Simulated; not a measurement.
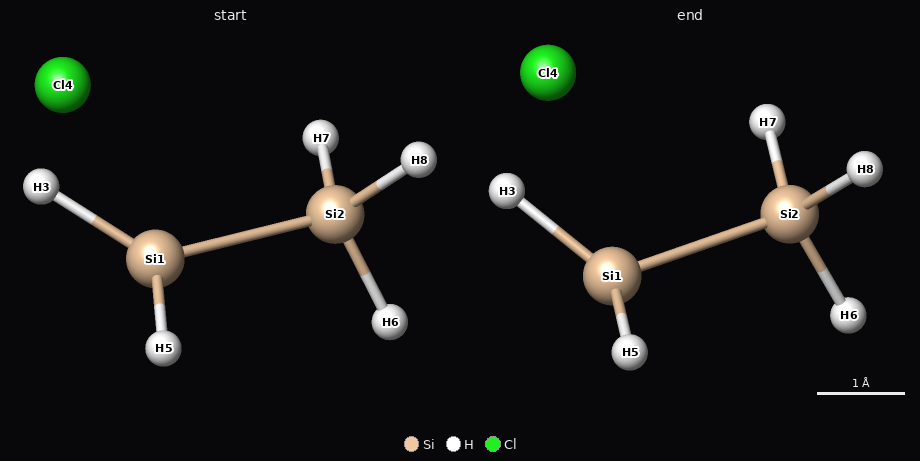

The structure of Si$_{2}$H$_{5}$Cl before (left) and after (right) a constrained relaxation, at one scale.

Style: ball-and-stick. Shown at a tilt.

The reaction that was planned forms Si1–H3, Si1–Cl4 and breaks H3–Cl4 (atoms numbered from 1 in input order).

These are results of an electronic-structure code, RKS PBE0-D4/def2-SVP, not measurements. (held fixed: the distance between atoms 1 (Si) and 3 (H), the distance between atoms 1 (Si) and 4 (Cl), the distance between atoms 3 (H) and 4 (Cl), counting from 1; force threshold 0.08 eV/Å; at most 120 steps)

What changed between the two?

The optimiser took 6 steps. Cl4 moves most after the best rigid fit: 0.46 Å. Largest moves by element: Cl 0.46 Å, H 0.28 Å, Si 0.20 Å. Some distances before and after: Si1–Si2 2.307 → 2.345 Å, Si1–H5 1.470 → 1.499 Å, Si2–H7 1.466 → 1.489 Å. Among the angles between lasting bonds that change: Si2–Si1–H3 131.2° → 119.3°, Si1–Si2–H8 116.4° → 109.0°, H3–Si1–H5 112.8° → 117.9°. The run took of the order of 17 core-seconds on a shared host.
